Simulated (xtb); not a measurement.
Geometry relaxation, with input and output: C2H5Al (part 1 of 5)

The run: geometry relaxation of C2H5Al. Method and program: GFN2-xTB (xtb 6.7.1 later snapshot).

The input holds or restrains some coordinates. The geometry comes from this level: PBE0-D4/def2-TZVP.

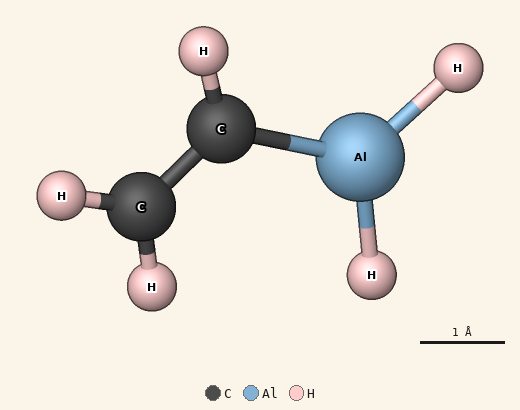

*The input geometry (ball-and-stick view, seen at an oblique angle). Sticks mark near contacts.*

### Input file (start.xyz)
```
8

C     -1.02990000     0.82920000    -0.35700000
C      0.19900000     0.65100000     0.13810000
Al     0.93080000    -1.13930000     0.26200000
H     -1.63690000    -0.00860000    -0.69550000
H     -1.49500000     1.80930000    -0.45190000
H      0.73560000     1.54610000     0.45270000
H      2.38400000    -1.41790000     0.83770000
H      0.00440000    -2.32700000    -0.24190000
```

### File detailed.inp
```
$constrain
   force constant=0.5
   dihedral: 8, 3, 2, 1, 59.9
$end
```

Machine: 1 thread of Arm Neoverse V1, 24 GiB of memory available, shared host.

Launched with:
```bash
xtb start.xyz --input detailed.inp --gfn 2 -o vtight --chrg 0 -P 1 | tee out.txt
```

### Log
```
* xtb version 6.7.1
   ID    Z sym.   atoms
    1    6 C      1, 2
    2   13 Al     3
    3    1 H      4-8
constraining angle 8 3 2 1 to   59.9000000°, actual value:   -0.1299916°

           -------------------------------------------------
          |                Calculation Setup                |
           -------------------------------------------------

          program call               : xtb start.xyz --input detailed.inp --gfn 2 -o vtight --chrg 0 -P 1
          coordinate file            : start.xyz
          omp threads                :                     1

           -------------------------------------------------
          |                 G F N 2 - x T B                 |
           -------------------------------------------------

      * Hamiltonian:
        H0-scaling (s, p, d)           1.850000    2.230000    2.230000
        zeta-weighting                 0.500000
      * Dispersion:
        s8                             2.700000
        a1                             0.520000
        a2                             5.000000
        s9                             5.000000
      * Repulsion:
        kExp                           1.500000    1.000000
        rExp                           1.000000
      * Coulomb:
        alpha                          2.000000
        third order                    shell-resolved
        anisotropic                    true
        a3                             3.000000
        a5                             4.000000
        cn-shift                       1.200000
        cn-exp                         4.000000
        max-rad                        5.000000

          ...................................................
          :                      SETUP                      :
          :.................................................:
          :  # basis functions                  23          :
          :  # atomic orbitals                  22          :
          :  # shells                           12          :
          :  # electrons                        16          :
          :  max. iterations                   250          :
          :  Hamiltonian                  GFN2-xTB          :
          :  restarted?                      false          :
          :  GBSA solvation                  false          :
          :  PC potential                    false          :
          :  electronic temp.          300.0000000     K    :
          :  accuracy                    1.0000000          :
          :  -> integral cutoff          0.2500000E+02      :
          :  -> integral neglect         0.1000000E-07      :
          :  -> SCF convergence          0.1000000E-05 Eh   :
          :  -> wf. convergence          0.1000000E-03 e    :
          :  Broyden damping             0.4000000          :
          :  net charge                          0          :
          :  unpaired electrons                  0          :
          ...................................................

 iter      E             dE          RMSdq      gap      omega  full diag
   1     -7.8676003 -0.786760E+01  0.206E+01    3.69       0.0  T
   2     -7.9305779 -0.629776E-01  0.121E+01    3.66       1.0  T
   3     -7.9040774  0.265005E-01  0.799E+00    3.92       1.0  T
   4     -7.9471293 -0.430520E-01  0.198E+00    3.60       1.0  T
   5     -7.9532518 -0.612250E-02  0.108E+00    3.90       1.0  T
   6     -7.9566146 -0.336274E-02  0.464E-01    3.82       1.0  T
   7     -7.9566847 -0.700950E-04  0.210E-01    3.82       1.0  T
   8     -7.9567303 -0.456637E-04  0.109E-01    3.83       1.0  T
   9     -7.9567468 -0.164922E-04  0.357E-02    3.83       1.0  T
  10     -7.9567483 -0.151299E-05  0.741E-03    3.83       4.8  T
  11     -7.9567484 -0.227833E-07  0.464E-03    3.83       7.6  T
  12     -7.9567484 -0.262178E-07  0.299E-04    3.83     118.1  T
  13     -7.9567484 -0.207176E-09  0.138E-04    3.83     256.2  T

   *** convergence criteria satisfied after 13 iterations ***

         #    Occupation            Energy/Eh            Energy/eV
      -------------------------------------------------------------
         1        2.0000           -0.6100720             -16.6009
         2        2.0000           -0.5461474             -14.8614
         3        2.0000           -0.5100537             -13.8793
         4        2.0000           -0.4851454             -13.2015
         5        2.0000           -0.4525390             -12.3142
         6        2.0000           -0.4202020             -11.4343
         7        2.0000           -0.4068151             -11.0700
         8        2.0000           -0.3856907             -10.4952 (HOMO)
         9                         -0.2450925              -6.6693 (LUMO)
        10                         -0.2129512              -5.7947
        11                         -0.1925369              -5.2392
        12                         -0.1779409              -4.8420
        13                         -0.1309514              -3.5634
       ...                                ...                  ...
        22                          0.9107339              24.7823
      -------------------------------------------------------------
                  HL-Gap            0.1405982 Eh            3.8259 eV
             Fermi-level           -0.3153916 Eh           -8.5822 eV

 SCC (total)                   0 d,  0 h,  0 min,  0.003 sec
 SCC setup                      ...        0 min,  0.000 sec (  1.907%)
 Dispersion                     ...        0 min,  0.000 sec (  0.943%)
 classical contributions        ...        0 min,  0.000 sec (  0.222%)
 integral evaluation            ...        0 min,  0.000 sec ( 11.611%)
 iterations                     ...        0 min,  0.002 sec ( 62.934%)
 molecular gradient             ...        0 min,  0.001 sec ( 20.237%)
 printout                       ...        0 min,  0.000 sec (  1.770%)

         :::::::::::::::::::::::::::::::::::::::::::::::::::::
         ::                     SUMMARY                     ::
         :::::::::::::::::::::::::::::::::::::::::::::::::::::
         :: total energy              -7.585673197104 Eh    ::
         :: gradient norm              0.503642955806 Eh/a0 ::
         :: HOMO-LUMO gap              3.825870491982 eV    ::
         ::.................................................::
         :: SCC energy                -7.956747683275 Eh    ::
         :: -> isotropic ES            0.024574830700 Eh    ::
         :: -> anisotropic ES          0.005526691758 Eh    ::
         :: -> anisotropic XC         -0.002086850150 Eh    ::
         :: -> dispersion             -0.003382375957 Eh    ::
         :: repulsion energy           0.120847790835 Eh    ::
         :: add. restraining           0.250226695336 Eh    ::
         :: total charge              -0.000000000000 e     ::
         :::::::::::::::::::::::::::::::::::::::::::::::::::::

      -----------------------------------------------------------
     |                   =====================                   |
     |                        A N C O P T                        |
     |                   =====================                   |
     |               Approximate Normal Coordinate               |
     |                Rational Function Optimizer                |
      -----------------------------------------------------------

          ...................................................
          :                      SETUP                      :
          :.................................................:
          :   optimization level         verytight          :
          :   max. optcycles                   200          :
          :   ANC micro-cycles                  20          :
          :   degrees of freedom                18          :
          :.................................................:
          :   RF solver                   davidson          :
          :   write xtbopt.log                true          :
          :   linear?                        false          :
          :   energy convergence         0.1000000E-06 Eh   :
          :   grad. convergence          0.2000000E-03 Eh/α :
          :   maximum RF displ.          1.0000000          :
          :   Hlow (freq-cutoff)         0.1000000E-01      :
          :   Hmax (freq-cutoff)         5.0000000          :
          :   S6 in model hess.         20.0000000          :
          ...................................................

generating ANC from exact Hessian ...
Using Lindh-Hessian (1995)
 Shifting diagonal of input Hessian by    8.4884931721867604E-002
 Lowest  eigenvalues of input Hessian
    0.010000    0.055890    0.000000    0.000000    0.000000    0.000000
    0.000000    0.000000    0.088633    0.092902    0.099173    0.110110
    0.141303    0.167193    0.187200    0.240771    0.303611    0.374104
 Highest eigenvalues
    0.471581    0.552087    0.731052    1.067912    1.426272    1.862492

........................................................................
.............................. CYCLE    1 ..............................
........................................................................

 iter      E             dE          RMSdq      gap      omega  full diag
   1     -7.9567484 -0.795675E+01  0.854E-06    3.83       0.0  T
   2     -7.9567484 -0.923706E-13  0.467E-06    3.83    7575.8  T
   3     -7.9567484 -0.799361E-14  0.336E-06    3.83   10518.0  T
     SCC iter.                  ...        0 min,  0.001 sec
     gradient                   ...        0 min,  0.001 sec
 * total energy  :    -7.5856732 Eh     change       -0.1559286E-10 Eh
   gradient norm :     0.5036430 Eh/α   predicted     0.0000000E+00 (-100.00%)
   displ. norm   :     0.7353677 α      lambda       -0.3497483E+00
   maximum displ.:     0.3396540 α      in ANC's #12, #14, #1, ...

........................................................................
.............................. CYCLE    2 ..............................
........................................................................

 iter      E             dE          RMSdq      gap      omega  full diag
   1     -7.9075106 -0.790751E+01  0.453E+00    3.47       0.0  T
   2     -7.9177652 -0.102547E-01  0.215E+00    3.05       1.0  T
   3     -7.9175112  0.254033E-03  0.117E+00    2.94       1.0  T
   4     -7.9149708  0.254037E-02  0.727E-01    2.97       1.0  T
   5     -7.9180445 -0.307365E-02  0.129E-01    2.93       1.0  T
   6     -7.9180587 -0.142151E-04  0.618E-02    2.94       1.0  T
   7     -7.9180616 -0.284445E-05  0.186E-02    2.94       1.9  T
   8     -7.9180616 -0.913420E-07  0.707E-03    2.94       5.0  T
   9     -7.9180617 -0.374601E-07  0.195E-03    2.94      18.1  T
  10     -7.9180617 -0.339591E-08  0.561E-04    2.94      63.0  T
  11     -7.9180617 -0.144821E-09  0.861E-05    2.94     410.7  T
     SCC iter.                  ...        0 min,  0.001 sec
     gradient                   ...        0 min,  0.001 sec
 * total energy  :    -7.7976847 Eh     change       -0.2120115E+00 Eh
   gradient norm :     0.0656091 Eh/α   predicted    -0.2694401E+00 (  27.09%)
   displ. norm   :     0.6496373 α      lambda       -0.2580610E-01
   maximum displ.:     0.5862963 α      in ANC's #1, #3, #5, ...

........................................................................
.............................. CYCLE    3 ..............................
........................................................................

 iter      E             dE          RMSdq      gap      omega  full diag
   1     -7.9187894 -0.791879E+01  0.402E+00    2.70       0.0  T
   2     -7.9216101 -0.282070E-02  0.256E+00    2.33       1.0  T
   3     -7.9209637  0.646397E-03  0.122E+00    2.42       1.0  T
   4     -7.9214380 -0.474351E-03  0.617E-01    2.26       1.0  T
   5     -7.9219446 -0.506569E-03  0.195E-01    2.30       1.0  T
   6     -7.9219410  0.359433E-05  0.138E-01    2.30       1.0  T
   7     -7.9219714 -0.303828E-04  0.215E-02    2.32       1.6  T
   8     -7.9219714 -0.494779E-07  0.889E-03    2.32       4.0  T
   9     -7.9219714 -0.209913E-07  0.192E-03    2.32      18.5  T
  10     -7.9219714 -0.905905E-09  0.799E-04    2.32      44.3  T
  11     -7.9219714 -0.200153E-09  0.206E-04    2.32     171.5  T
     SCC iter.                  ...        0 min,  0.001 sec
     gradient                   ...        0 min,  0.001 sec
 * total energy  :    -7.8021934 Eh     change       -0.4508671E-02 Eh
   gradient norm :     0.0831499 Eh/α   predicted    -0.1834849E-01 ( 306.96%)
   displ. norm   :     0.4666233 α      lambda       -0.2053140E-01
   maximum displ.:     0.3298019 α      in ANC's #1, #3, #6, ...

........................................................................
.............................. CYCLE    4 ..............................
........................................................................

 iter      E             dE          RMSdq      gap      omega  full diag
   1     -7.9360216 -0.793602E+01  0.345E+00    2.60       0.0  T
   2     -7.9374481 -0.142644E-02  0.220E+00    2.84       1.0  T
   3     -7.9373185  0.129537E-03  0.622E-01    2.83       1.0  T
   4     -7.9372012  0.117324E-03  0.334E-01    2.91       1.0  T
   5     -7.9375196 -0.318349E-03  0.958E-02    2.88       1.0  T
   6     -7.9375107  0.890136E-05  0.561E-02    2.88       1.0  T
   7     -7.9375237 -0.130795E-04  0.168E-02    2.87       2.1  T
   8     -7.9375238 -0.567253E-07  0.414E-03    2.87       8.5  T
   9     -7.9375238 -0.460129E-08  0.102E-03    2.87      34.8  T
  10     -7.9375238 -0.246445E-09  0.394E-04    2.87      89.6  T
  11     -7.9375238 -0.455467E-10  0.498E-05    2.87     710.5  T
     SCC iter.                  ...        0 min,  0.001 sec
     gradient                   ...        0 min,  0.001 sec
 * total energy  :    -7.8163450 Eh     change       -0.1415161E-01 Eh
   gradient norm :     0.0356506 Eh/α   predicted    -0.1250090E-01 ( -11.66%)
   displ. norm   :     0.4560197 α      lambda       -0.9649171E-02
   maximum displ.:     0.4274212 α      in ANC's #3, #1, #6, ...
```

Time and hardware: the xtb run behind this (8 atoms in its input) took 0.07 s of wall time on one thread of Arm Neoverse V1. The machine was shared with other jobs.
